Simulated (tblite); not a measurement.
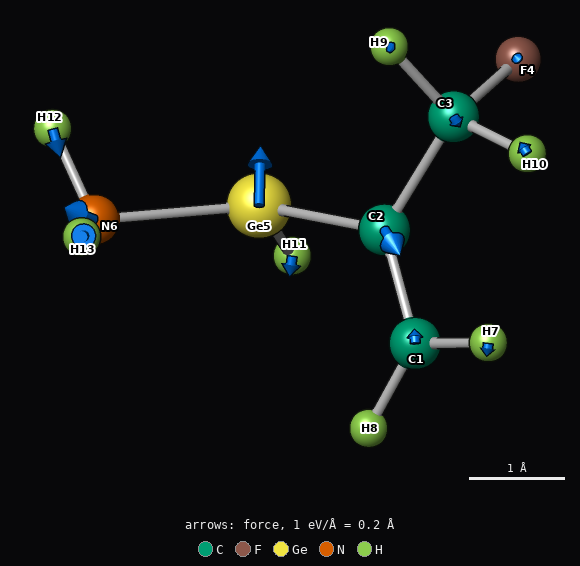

Starting geometry of C3H7FGeN (multiplicity 2) with the computed forces as blue arrows. Style: ball-and-stick. Shown at a tilt.

The calculation used tblite 0.8.0, GFN2-xTB geometry optimisation, gas phase. 

### What follows when this structure is relaxed?

It isn't relaxed: the largest force vector, on Ge5, is 3.61 eV/Å. The final displacements have little in common with the starting forces (cosine between the two patterns 0.21). The largest move after the best rigid fit is that of H13, 1.88 Å. By element the largest moves are H 1.88 Å, F 1.52 Å, N 0.77 Å, Ge 0.36 Å, C 0.33 Å. Near-neighbour distances that change, for instance: C2–Ge5 1.898 → 2.028 Å, Ge5–H11 1.522 → 1.589 Å, N6–H13 1.072 → 1.010 Å, N6–H12 1.062 → 1.009 Å. Among the angles between lasting bonds that change: N6–Ge5–H11 117.1° → 97.0°, C2–Ge5–N6 116.5° → 100.1°, C2–Ge5–H11 115.8° → 101.8°. Among other motions, groups turn about C2–C3 by about 50°. After 150 geometry steps the energy has fallen by 33.5 kcal/mol.

The GFN2-xTB geometry optimisation behind this (13 atoms in its input) took 0.64 s of wall time on one thread of Arm Neoverse V2, with a peak memory of 0.18 GiB. The host was shared with other jobs.
